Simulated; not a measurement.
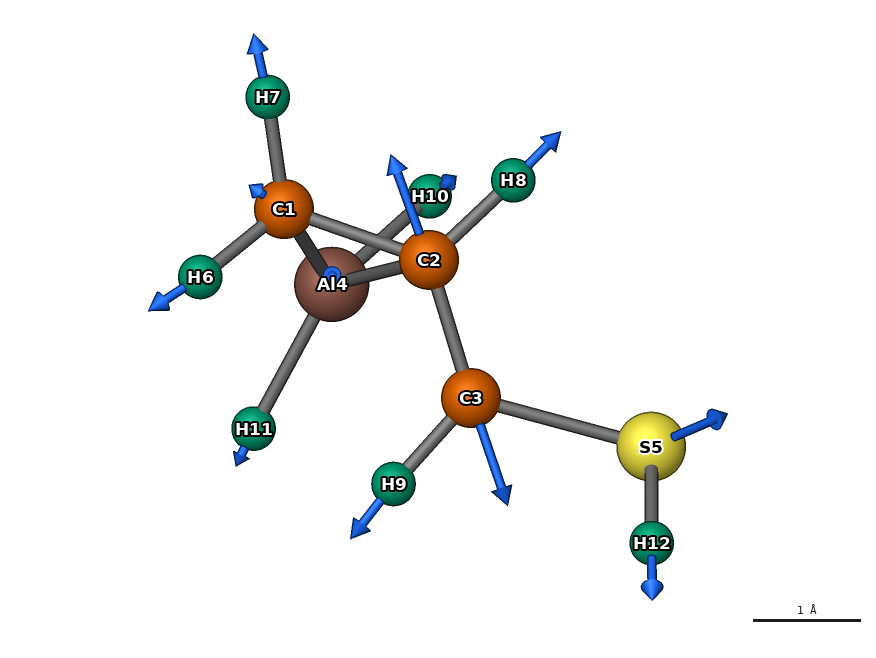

Arrows show the forces on the atoms, 2 Å of arrow for 1 eV/Å; forces under a tenth of the largest aren't drawn. Level of theory: PBE-D4/def2-TZVPP.

Question: Which bond do the forces act along most?

Answer: C2–C3, now 1.362 Å: the forces push its atoms apart, so a first step downhill lengthens it.

List the force components in the frame of the picture (x right, y up, z towards the viewer), in eV/Å.

| atom | Fx | Fy | Fz |
| --- | --- | --- | --- |
| C1 | −0.07 | 0.05 | 0.04 |
| C2 | −0.14 | 0.38 | 0.04 |
| C3 | 0.13 | −0.39 | 0.01 |
| Al4 | 0.00 | 0.02 | −0.10 |
| S5 | 0.26 | 0.11 | −0.22 |
| H6 | −0.17 | −0.11 | 0.06 |
| H7 | −0.05 | 0.21 | 0.03 |
| H8 | 0.16 | 0.16 | 0.01 |
| H9 | −0.15 | −0.19 | 0.02 |
| H10 | 0.07 | 0.05 | −0.06 |
| H11 | −0.04 | −0.10 | −0.01 |
| H12 | 0.00 | −0.20 | 0.19 |

The PBE-D4/def2-TZVPP single point behind this (12 atoms in its input) needed 2.4 s of wall time on 4 threads of Arm Neoverse V2. The host was shared with other jobs. The program was a development build.
